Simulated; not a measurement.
**Molecular dynamics, with input and output: CH4LiNSi (part 1 of 4)**

- system: CH4LiNSi
- method: RKS PBE0-D4/STO-3G

It belongs to a series of runs on one base structure; here: dynamics from the start. Figures and captions count atoms from 1; the log counts them from 0 in places.

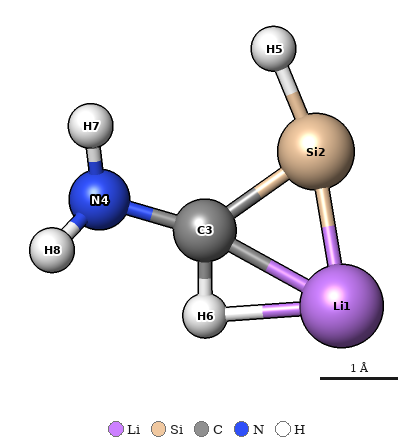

Figure 1. The input geometry (ball-and-stick view, seen on its broad side; atoms are numbered from 1 in the order of the input). Sticks mark near contacts.

### Input file
```yaml
crystal:
  periodic: [false, false, false]
  atoms:
    - { symbol: Li, position_ang: [-1.003134, 0.011418, -2.065752] }
    - { symbol: Si, position_ang: [-0.134071, 1.441476, -0.879794] }
    - { symbol: C, position_ang: [-0.276653, -0.182811, -0.173001] }
    - { symbol: "N", position_ang: [0.192354, -0.640825, 1.096786] }
    - { symbol: H, position_ang: [0.78302, 2.101152, 0.040778] }
    - { symbol: H, position_ang: [-1.01776, -0.95367, -0.535497] }
    - { symbol: H, position_ang: [1.04148, -0.113593, 1.404879] }
    - { symbol: H, position_ang: [0.414762, -1.663147, 1.111611] }
basis:
  gaussian: { orbitals: STO-3G }
hamiltonian:
  xc: pbe0
  dispersion: d4
md:
  timestep: 0.5
  n_steps: 266
  ensemble: nve
  temperature: 500.0
  initial_velocities: maxwell_boltzmann
  seed: 328084
  masses: [{ species: H, mass: 2.014 }]
scf:
  lower_state_search: "off"
```

Launch command:
```bash
dft run input.yaml --threads 1 --pin off --max-ram 2048MiB --backend cpu --events-out ev --progress --plain --runs-dir out
```

### Output
```
Engine: dft, aarch64-unknown-linux-gnu
Functional definition: PBE0
  parameter a = 0.25
  parameter kappa = 0.804
  parameter beta = 0.06672455060314922
  exchange = (1 - a)*pbe_x(kappa = kappa, mu = beta*pi^2/3) + a*exact_x
  correlation = pbe_c(beta = beta)
these checks for a lower state are left out or cut short: stability, starts, cluster_reference, orbital_swaps, neighbouring_geometries, increment
391 factors; integrals over basis functions are off by at most 4.5e-4 eV
mean field evaluation 1: about -10538.4969 eV, gradient 1.3e1 eV
mean field evaluation 2: about -10538.2187 eV, gradient 1.6e1 eV
mean field evaluation 4: about -10539.1435 eV, gradient 1.6e0 eV
mean field evaluation 8: about -10539.1269 eV, gradient 8.2e-2 eV
mean field evaluation 16: about -10539.1269 eV, gradient 3.4e-6 eV
mean field -10539.12693649 eV, -387.3057712391 hartree, gradient 3.4e-6 eV, S^2 0.000000; 0 other end points of the search recorded, 0 dependent functions left out
the calculation of the forces begins
reference -10539.12696562 eV, -387.3057723098 hartree; 17, 17 occupied and 11, 11 virtual orbitals, 391 factors
md step     0: t =     0.00 fs  T =   500.0 K  F+E_penalty+E_count = -10539.25635819 eV  E_kin = 0.387780 eV  conserved = -10538.86857819 eV  (14 SCF iters)
these checks for a lower state are left out or cut short: stability, starts, cluster_reference, orbital_swaps, neighbouring_geometries, increment
391 factors; integrals over basis functions are off by at most 4.5e-4 eV
mean field -10539.11746946 eV, -387.3054233322 hartree, gradient 2.5e-6 eV, S^2 0.000000; 0 other end points of the search recorded, 0 dependent functions left out
the calculation of the forces begins
reference -10539.11749860 eV, -387.3054244033 hartree; 17, 17 occupied and 11, 11 virtual orbitals, 391 factors
md step     1: t =     0.50 fs  T =   487.8 K  F+E_penalty+E_count = -10539.24684974 eV  E_kin = 0.378297 eV  conserved = -10538.86855279 eV  (21 SCF iters, 3 dispersion substeps)
[... from here on the SCF iterations and repeated set-up lines of each step are left out, up to the last step ...]
md step     2: t =     1.00 fs  T =   452.9 K  F+E_penalty+E_count = -10539.21948630 eV  E_kin = 0.351271 eV  conserved = -10538.86821530 eV  (21 SCF iters, 3 dispersion substeps)
md step     3: t =     1.50 fs  T =   402.8 K  F+E_penalty+E_count = -10539.18002890 eV  E_kin = 0.312413 eV  conserved = -10538.86761553 eV  (21 SCF iters, 3 dispersion substeps)
md step     4: t =     2.00 fs  T =   349.7 K  F+E_penalty+E_count = -10539.13814952 eV  E_kin = 0.271214 eV  conserved = -10538.86693502 eV  (20 SCF iters, 3 dispersion substeps)
md step     5: t =     2.50 fs  T =   307.0 K  F+E_penalty+E_count = -10539.10456391 eV  E_kin = 0.238129 eV  conserved = -10538.86643496 eV  (20 SCF iters, 3 dispersion substeps)
md step     6: t =     3.00 fs  T =   284.6 K  F+E_penalty+E_count = -10539.08705767 eV  E_kin = 0.220733 eV  conserved = -10538.86632479 eV  (20 SCF iters, 3 dispersion substeps)
md step     7: t =     3.50 fs  T =   284.6 K  F+E_penalty+E_count = -10539.08735395 eV  E_kin = 0.220719 eV  conserved = -10538.86663495 eV  (21 SCF iters, 3 dispersion substeps)
md step     8: t =     4.00 fs  T =   301.0 K  F+E_penalty+E_count = -10539.10065821 eV  E_kin = 0.233458 eV  conserved = -10538.86719977 eV  (21 SCF iters, 3 dispersion substeps)
md step     9: t =     4.50 fs  T =   322.8 K  F+E_penalty+E_count = -10539.11812452 eV  E_kin = 0.250359 eV  conserved = -10538.86776548 eV  (21 SCF iters, 3 dispersion substeps)
md step    10: t =     5.00 fs  T =   338.5 K  F+E_penalty+E_count = -10539.13069256 eV  E_kin = 0.262563 eV  conserved = -10538.86812960 eV  (21 SCF iters, 3 dispersion substeps)
md step    11: t =     5.50 fs  T =   340.4 K  F+E_penalty+E_count = -10539.13224641 eV  E_kin = 0.264032 eV  conserved = -10538.86821402 eV  (20 SCF iters, 3 dispersion substeps)
md step    12: t =     6.00 fs  T =   326.1 K  F+E_penalty+E_count = -10539.12095124 eV  E_kin = 0.252898 eV  conserved = -10538.86805280 eV  (20 SCF iters, 3 dispersion substeps)
md step    13: t =     6.50 fs  T =   298.0 K  F+E_penalty+E_count = -10539.09886085 eV  E_kin = 0.231122 eV  conserved = -10538.86773928 eV  (20 SCF iters, 3 dispersion substeps)
md step    14: t =     7.00 fs  T =   262.0 K  F+E_penalty+E_count = -10539.07055247 eV  E_kin = 0.203177 eV  conserved = -10538.86737518 eV  (20 SCF iters, 3 dispersion substeps)
md step    15: t =     7.50 fs  T =   225.0 K  F+E_penalty+E_count = -10539.04155577 eV  E_kin = 0.174514 eV  conserved = -10538.86704226 eV  (20 SCF iters, 3 dispersion substeps)
md step    16: t =     8.00 fs  T =   193.7 K  F+E_penalty+E_count = -10539.01703738 eV  E_kin = 0.150243 eV  conserved = -10538.86679423 eV  (14 SCF iters, 3 dispersion substeps)
md step    17: t =     8.50 fs  T =   173.1 K  F+E_penalty+E_count = -10539.00090100 eV  E_kin = 0.134242 eV  conserved = -10538.86665941 eV  (14 SCF iters, 3 dispersion substeps)
md step    18: t =     9.00 fs  T =   165.9 K  F+E_penalty+E_count = -10538.99528560 eV  E_kin = 0.128638 eV  conserved = -10538.86664783 eV  (14 SCF iters, 3 dispersion substeps)
md step    19: t =     9.50 fs  T =   172.3 K  F+E_penalty+E_count = -10539.00037465 eV  E_kin = 0.133619 eV  conserved = -10538.86675599 eV  (13 SCF iters, 3 dispersion substeps)
md step    20: t =    10.00 fs  T =   190.1 K  F+E_penalty+E_count = -10539.01443761 eV  E_kin = 0.147467 eV  conserved = -10538.86697044 eV  (13 SCF iters, 3 dispersion substeps)
md step    21: t =    10.50 fs  T =   215.1 K  F+E_penalty+E_count = -10539.03405684 eV  E_kin = 0.166790 eV  conserved = -10538.86726680 eV  (20 SCF iters, 3 dispersion substeps)
md step    22: t =    11.00 fs  T =   241.0 K  F+E_penalty+E_count = -10539.05454773 eV  E_kin = 0.186941 eV  conserved = -10538.86760674 eV  (20 SCF iters, 3 dispersion substeps)
md step    23: t =    11.50 fs  T =   261.3 K  F+E_penalty+E_count = -10539.07061745 eV  E_kin = 0.202685 eV  conserved = -10538.86793215 eV  (20 SCF iters, 3 dispersion substeps)
md step    24: t =    12.00 fs  T =   269.7 K  F+E_penalty+E_count = -10539.07731950 eV  E_kin = 0.209154 eV  conserved = -10538.86816575 eV  (20 SCF iters, 3 dispersion substeps)
md step    25: t =    12.50 fs  T =   261.8 K  F+E_penalty+E_count = -10539.07127843 eV  E_kin = 0.203056 eV  conserved = -10538.86822256 eV  (20 SCF iters, 3 dispersion substeps)
md step    26: t =    13.00 fs  T =   237.2 K  F+E_penalty+E_count = -10539.05197810 eV  E_kin = 0.183937 eV  conserved = -10538.86804077 eV  (20 SCF iters, 3 dispersion substeps)
md step    27: t =    13.50 fs  T =   199.9 K  F+E_penalty+E_count = -10539.02263465 eV  E_kin = 0.155009 eV  conserved = -10538.86762556 eV  (20 SCF iters, 3 dispersion substeps)
md step    28: t =    14.00 fs  T =   158.5 K  F+E_penalty+E_count = -10538.98999808 eV  E_kin = 0.122913 eV  conserved = -10538.86708463 eV  (20 SCF iters, 3 dispersion substeps)
md step    29: t =    14.50 fs  T =   123.8 K  F+E_penalty+E_count = -10538.96261288 eV  E_kin = 0.096000 eV  conserved = -10538.86661266 eV  (15 SCF iters, 3 dispersion substeps)
md step    30: t =    15.00 fs  T =   105.0 K  F+E_penalty+E_count = -10538.94782552 eV  E_kin = 0.081418 eV  conserved = -10538.86640769 eV  (14 SCF iters, 3 dispersion substeps)
md step    31: t =    15.50 fs  T =   106.1 K  F+E_penalty+E_count = -10538.94881311 eV  E_kin = 0.082256 eV  conserved = -10538.86655668 eV  (14 SCF iters, 3 dispersion substeps)
md step    32: t =    16.00 fs  T =   124.2 K  F+E_penalty+E_count = -10538.96329457 eV  E_kin = 0.096317 eV  conserved = -10538.86697804 eV  (14 SCF iters, 3 dispersion substeps)
md step    33: t =    16.50 fs  T =   151.2 K  F+E_penalty+E_count = -10538.98474591 eV  E_kin = 0.117274 eV  conserved = -10538.86747174 eV  (21 SCF iters, 3 dispersion substeps)
md step    34: t =    17.00 fs  T =   177.4 K  F+E_penalty+E_count = -10539.00539792 eV  E_kin = 0.137562 eV  conserved = -10538.86783587 eV  (21 SCF iters, 3 dispersion substeps)
md step    35: t =    17.50 fs  T =   195.2 K  F+E_penalty+E_count = -10539.01932087 eV  E_kin = 0.151360 eV  conserved = -10538.86796108 eV  (21 SCF iters, 3 dispersion substeps)
md step    36: t =    18.00 fs  T =   201.6 K  F+E_penalty+E_count = -10539.02417622 eV  E_kin = 0.156323 eV  conserved = -10538.86785299 eV  (21 SCF iters, 3 dispersion substeps)
md step    37: t =    18.50 fs  T =   198.1 K  F+E_penalty+E_count = -10539.02124225 eV  E_kin = 0.153647 eV  conserved = -10538.86759553 eV  (21 SCF iters, 3 dispersion substeps)
md step    38: t =    19.00 fs  T =   189.4 K  F+E_penalty+E_count = -10539.01420945 eV  E_kin = 0.146913 eV  conserved = -10538.86729604 eV  (20 SCF iters, 3 dispersion substeps)
md step    39: t =    19.50 fs  T =   181.2 K  F+E_penalty+E_count = -10539.00755584 eV  E_kin = 0.140513 eV  conserved = -10538.86704286 eV  (20 SCF iters, 3 dispersion substeps)
md step    40: t =    20.00 fs  T =   178.3 K  F+E_penalty+E_count = -10539.00516088 eV  E_kin = 0.138275 eV  conserved = -10538.86688602 eV  (20 SCF iters, 3 dispersion substeps)
md step    41: t =    20.50 fs  T =   183.9 K  F+E_penalty+E_count = -10539.00948024 eV  E_kin = 0.142642 eV  conserved = -10538.86683804 eV  (20 SCF iters, 3 dispersion substeps)
md step    42: t =    21.00 fs  T =   199.1 K  F+E_penalty+E_count = -10539.02129467 eV  E_kin = 0.154408 eV  conserved = -10538.86688657 eV  (20 SCF iters, 3 dispersion substeps)
md step    43: t =    21.50 fs  T =   222.9 K  F+E_penalty+E_count = -10539.03985948 eV  E_kin = 0.172850 eV  conserved = -10538.86700941 eV  (20 SCF iters, 3 dispersion substeps)
md step    44: t =    22.00 fs  T =   252.8 K  F+E_penalty+E_count = -10539.06323330 eV  E_kin = 0.196048 eV  conserved = -10538.86718505 eV  (20 SCF iters, 3 dispersion substeps)
md step    45: t =    22.50 fs  T =   285.3 K  F+E_penalty+E_count = -10539.08862507 eV  E_kin = 0.221230 eV  conserved = -10538.86739552 eV  (19 SCF iters, 3 dispersion substeps)
md step    46: t =    23.00 fs  T =   316.0 K  F+E_penalty+E_count = -10539.11270972 eV  E_kin = 0.245088 eV  conserved = -10538.86762216 eV  (20 SCF iters, 3 dispersion substeps)
md step    47: t =    23.50 fs  T =   340.6 K  F+E_penalty+E_count = -10539.13196748 eV  E_kin = 0.264129 eV  conserved = -10538.86783805 eV  (21 SCF iters, 3 dispersion substeps)
md step    48: t =    24.00 fs  T =   354.8 K  F+E_penalty+E_count = -10539.14315168 eV  E_kin = 0.275151 eV  conserved = -10538.86800099 eV  (21 SCF iters, 3 dispersion substeps)
md step    49: t =    24.50 fs  T =   355.8 K  F+E_penalty+E_count = -10539.14396325 eV  E_kin = 0.275906 eV  conserved = -10538.86805746 eV  (21 SCF iters, 3 dispersion substeps)
md step    50: t =    25.00 fs  T =   342.9 K  F+E_penalty+E_count = -10539.13387042 eV  E_kin = 0.265912 eV  conserved = -10538.86795819 eV  (21 SCF iters, 3 dispersion substeps)
md step    51: t =    25.50 fs  T =   318.6 K  F+E_penalty+E_count = -10539.11481114 eV  E_kin = 0.247122 eV  conserved = -10538.86768907 eV  (21 SCF iters, 3 dispersion substeps)
md step    52: t =    26.00 fs  T =   288.8 K  F+E_penalty+E_count = -10539.09131708 eV  E_kin = 0.224014 eV  conserved = -10538.86730271 eV  (21 SCF iters, 3 dispersion substeps)
md step    53: t =    26.50 fs  T =   261.3 K  F+E_penalty+E_count = -10539.06961569 eV  E_kin = 0.202691 eV  conserved = -10538.86692499 eV  (21 SCF iters, 3 dispersion substeps)
md step    54: t =    27.00 fs  T =   243.6 K  F+E_penalty+E_count = -10539.05566893 eV  E_kin = 0.188958 eV  conserved = -10538.86671090 eV  (21 SCF iters, 3 dispersion substeps)
md step    55: t =    27.50 fs  T =   239.9 K  F+E_penalty+E_count = -10539.05283304 eV  E_kin = 0.186072 eV  conserved = -10538.86676111 eV  (21 SCF iters, 3 dispersion substeps)
md step    56: t =    28.00 fs  T =   249.2 K  F+E_penalty+E_count = -10539.06036397 eV  E_kin = 0.193308 eV  conserved = -10538.86705628 eV  (20 SCF iters, 3 dispersion substeps)
md step    57: t =    28.50 fs  T =   266.0 K  F+E_penalty+E_count = -10539.07373648 eV  E_kin = 0.206278 eV  conserved = -10538.86745873 eV  (20 SCF iters, 3 dispersion substeps)
md step    58: t =    29.00 fs  T =   282.3 K  F+E_penalty+E_count = -10539.08671401 eV  E_kin = 0.218923 eV  conserved = -10538.86779128 eV  (20 SCF iters, 3 dispersion substeps)
md step    59: t =    29.50 fs  T =   291.5 K  F+E_penalty+E_count = -10539.09402879 eV  E_kin = 0.226098 eV  conserved = -10538.86793101 eV  (20 SCF iters, 3 dispersion substeps)
md step    60: t =    30.00 fs  T =   290.7 K  F+E_penalty+E_count = -10539.09328540 eV  E_kin = 0.225428 eV  conserved = -10538.86785759 eV  (20 SCF iters, 3 dispersion substeps)
md step    61: t =    30.50 fs  T =   280.7 K  F+E_penalty+E_count = -10539.08533551 eV  E_kin = 0.217696 eV  conserved = -10538.86763991 eV  (20 SCF iters, 3 dispersion substeps)
md step    62: t =    31.00 fs  T =   265.5 K  F+E_penalty+E_count = -10539.07328846 eV  E_kin = 0.205903 eV  conserved = -10538.86738565 eV  (20 SCF iters, 3 dispersion substeps)
md step    63: t =    31.50 fs  T =   249.8 K  F+E_penalty+E_count = -10539.06091095 eV  E_kin = 0.193726 eV  conserved = -10538.86718543 eV  (20 SCF iters, 3 dispersion substeps)
md step    64: t =    32.00 fs  T =   237.4 K  F+E_penalty+E_count = -10539.05123541 eV  E_kin = 0.184154 eV  conserved = -10538.86708111 eV  (20 SCF iters, 3 dispersion substeps)
md step    65: t =    32.50 fs  T =   230.5 K  F+E_penalty+E_count = -10539.04585752 eV  E_kin = 0.178787 eV  conserved = -10538.86707023 eV  (20 SCF iters, 3 dispersion substeps)
md step    66: t =    33.00 fs  T =   229.3 K  F+E_penalty+E_count = -10539.04492989 eV  E_kin = 0.177806 eV  conserved = -10538.86712407 eV  (20 SCF iters, 3 dispersion substeps)
md step    67: t =    33.50 fs  T =   232.5 K  F+E_penalty+E_count = -10539.04756830 eV  E_kin = 0.180356 eV  conserved = -10538.86721214 eV  (20 SCF iters, 3 dispersion substeps)
md step    68: t =    34.00 fs  T =   238.5 K  F+E_penalty+E_count = -10539.05231569 eV  E_kin = 0.185000 eV  conserved = -10538.86731557 eV  (20 SCF iters, 3 dispersion substeps)
md step    69: t =    34.50 fs  T =   245.0 K  F+E_penalty+E_count = -10539.05745558 eV  E_kin = 0.190028 eV  conserved = -10538.86742709 eV  (20 SCF iters, 3 dispersion substeps)
md step    70: t =    35.00 fs  T =   249.7 K  F+E_penalty+E_count = -10539.06116316 eV  E_kin = 0.193621 eV  conserved = -10538.86754223 eV  (20 SCF iters, 3 dispersion substeps)
md step    71: t =    35.50 fs  T =   250.1 K  F+E_penalty+E_count = -10539.06161511 eV  E_kin = 0.193966 eV  conserved = -10538.86764907 eV  (19 SCF iters, 3 dispersion substeps)
md step    72: t =    36.00 fs  T =   244.3 K  F+E_penalty+E_count = -10539.05720384 eV  E_kin = 0.189481 eV  conserved = -10538.86772280 eV  (20 SCF iters, 3 dispersion substeps)
md step    73: t =    36.50 fs  T =   231.1 K  F+E_penalty+E_count = -10539.04693079 eV  E_kin = 0.179202 eV  conserved = -10538.86772885 eV  (20 SCF iters, 3 dispersion substeps)
md step    74: t =    37.00 fs  T =   210.5 K  F+E_penalty+E_count = -10539.03092060 eV  E_kin = 0.163283 eV  conserved = -10538.86763752 eV  (20 SCF iters, 3 dispersion substeps)
md step    75: t =    37.50 fs  T =   184.9 K  F+E_penalty+E_count = -10539.01083882 eV  E_kin = 0.143395 eV  conserved = -10538.86744423 eV  (21 SCF iters, 3 dispersion substeps)
md step    76: t =    38.00 fs  T =   158.2 K  F+E_penalty+E_count = -10538.98989796 eV  E_kin = 0.122709 eV  conserved = -10538.86718928 eV  (21 SCF iters, 3 dispersion substeps)
md step    77: t =    38.50 fs  T =   135.7 K  F+E_penalty+E_count = -10538.97218262 eV  E_kin = 0.105223 eV  conserved = -10538.86695915 eV  (21 SCF iters, 3 dispersion substeps)
md step    78: t =    39.00 fs  T =   121.8 K  F+E_penalty+E_count = -10538.96131450 eV  E_kin = 0.094461 eV  conserved = -10538.86685395 eV  (21 SCF iters, 3 dispersion substeps)
md step    79: t =    39.50 fs  T =   118.6 K  F+E_penalty+E_count = -10538.95894648 eV  E_kin = 0.092012 eV  conserved = -10538.86693407 eV  (21 SCF iters, 3 dispersion substeps)
md step    80: t =    40.00 fs  T =   124.7 K  F+E_penalty+E_count = -10538.96389481 eV  E_kin = 0.096722 eV  conserved = -10538.86717278 eV  (21 SCF iters, 3 dispersion substeps)
md step    81: t =    40.50 fs  T =   135.5 K  F+E_penalty+E_count = -10538.97257377 eV  E_kin = 0.105116 eV  conserved = -10538.86745819 eV  (21 SCF iters, 3 dispersion substeps)
md step    82: t =    41.00 fs  T =   145.8 K  F+E_penalty+E_count = -10538.98069665 eV  E_kin = 0.113049 eV  conserved = -10538.86764759 eV  (22 SCF iters, 3 dispersion substeps)
md step    83: t =    41.50 fs  T =   151.8 K  F+E_penalty+E_count = -10538.98541445 eV  E_kin = 0.117767 eV  conserved = -10538.86764702 eV  (21 SCF iters, 3 dispersion substeps)
md step    84: t =    42.00 fs  T =   153.8 K  F+E_penalty+E_count = -10538.98672049 eV  E_kin = 0.119256 eV  conserved = -10538.86746444 eV  (21 SCF iters, 3 dispersion substeps)
md step    85: t =    42.50 fs  T =   154.9 K  F+E_penalty+E_count = -10538.98733138 eV  E_kin = 0.120126 eV  conserved = -10538.86720512 eV  (21 SCF iters, 3 dispersion substeps)
md step    86: t =    43.00 fs  T =   160.0 K  F+E_penalty+E_count = -10538.99111455 eV  E_kin = 0.124104 eV  conserved = -10538.86701089 eV  (21 SCF iters, 3 dispersion substeps)
md step    87: t =    43.50 fs  T =   172.7 K  F+E_penalty+E_count = -10539.00095837 eV  E_kin = 0.133977 eV  conserved = -10538.86698168 eV  (21 SCF iters, 3 dispersion substeps)
md step    88: t =    44.00 fs  T =   193.6 K  F+E_penalty+E_count = -10539.01725707 eV  E_kin = 0.150130 eV  conserved = -10538.86712664 eV  (21 SCF iters, 3 dispersion substeps)
md step    89: t =    44.50 fs  T =   219.7 K  F+E_penalty+E_count = -10539.03774217 eV  E_kin = 0.170370 eV  conserved = -10538.86737175 eV  (21 SCF iters, 3 dispersion substeps)
md step    90: t =    45.00 fs  T =   246.2 K  F+E_penalty+E_count = -10539.05855543 eV  E_kin = 0.190942 eV  conserved = -10538.86761332 eV  (21 SCF iters, 3 dispersion substeps)
md step    91: t =    45.50 fs  T =   268.2 K  F+E_penalty+E_count = -10539.07581236 eV  E_kin = 0.208041 eV  conserved = -10538.86777129 eV  (21 SCF iters, 3 dispersion substeps)
md step    92: t =    46.00 fs  T =   282.4 K  F+E_penalty+E_count = -10539.08685451 eV  E_kin = 0.219039 eV  conserved = -10538.86781525 eV  (21 SCF iters, 3 dispersion substeps)
md step    93: t =    46.50 fs  T =   287.6 K  F+E_penalty+E_count = -10539.09077565 eV  E_kin = 0.223017 eV  conserved = -10538.86775825 eV  (21 SCF iters, 3 dispersion substeps)
md step    94: t =    47.00 fs  T =   284.5 K  F+E_penalty+E_count = -10539.08827276 eV  E_kin = 0.220636 eV  conserved = -10538.86763705 eV  (21 SCF iters, 3 dispersion substeps)
md step    95: t =    47.50 fs  T =   275.5 K  F+E_penalty+E_count = -10539.08111997 eV  E_kin = 0.213631 eV  conserved = -10538.86748934 eV  (21 SCF iters, 3 dispersion substeps)
md step    96: t =    48.00 fs  T =   263.4 K  F+E_penalty+E_count = -10539.07159139 eV  E_kin = 0.204249 eV  conserved = -10538.86734276 eV  (21 SCF iters, 3 dispersion substeps)
md step    97: t =    48.50 fs  T =   251.2 K  F+E_penalty+E_count = -10539.06202482 eV  E_kin = 0.194814 eV  conserved = -10538.86721044 eV  (20 SCF iters, 3 dispersion substeps)
md step    98: t =    49.00 fs  T =   241.7 K  F+E_penalty+E_count = -10539.05457765 eV  E_kin = 0.187479 eV  conserved = -10538.86709885 eV  (21 SCF iters, 3 dispersion substeps)
md step    99: t =    49.50 fs  T =   237.3 K  F+E_penalty+E_count = -10539.05108715 eV  E_kin = 0.184070 eV  conserved = -10538.86701724 eV  (21 SCF iters, 3 dispersion substeps)
md step   100: t =    50.00 fs  T =   239.7 K  F+E_penalty+E_count = -10539.05289667 eV  E_kin = 0.185912 eV  conserved = -10538.86698441 eV  (21 SCF iters, 3 dispersion substeps)
md step   101: t =    50.50 fs  T =   249.5 K  F+E_penalty+E_count = -10539.06054525 eV  E_kin = 0.193517 eV  conserved = -10538.86702828 eV  (21 SCF iters, 3 dispersion substeps)
md step   102: t =    51.00 fs  T =   265.8 K  F+E_penalty+E_count = -10539.07335161 eV  E_kin = 0.206181 eV  conserved = -10538.86717072 eV  (21 SCF iters, 3 dispersion substeps)
md step   103: t =    51.50 fs  T =   285.9 K  F+E_penalty+E_count = -10539.08912144 eV  E_kin = 0.221718 eV  conserved = -10538.86740381 eV  (21 SCF iters, 3 dispersion substeps)
md step   104: t =    52.00 fs  T =   305.1 K  F+E_penalty+E_count = -10539.10432486 eV  E_kin = 0.236653 eV  conserved = -10538.86767159 eV  (21 SCF iters, 3 dispersion substeps)
```

Timing: the PBE0-D4/STO-3G dynamics run behind this (8 atoms in its input) needed 3.9 min (wall time) on one thread of Arm Neoverse V2, with a peak memory of 0.078 GiB. The host was shared with other jobs. The program was a development build.
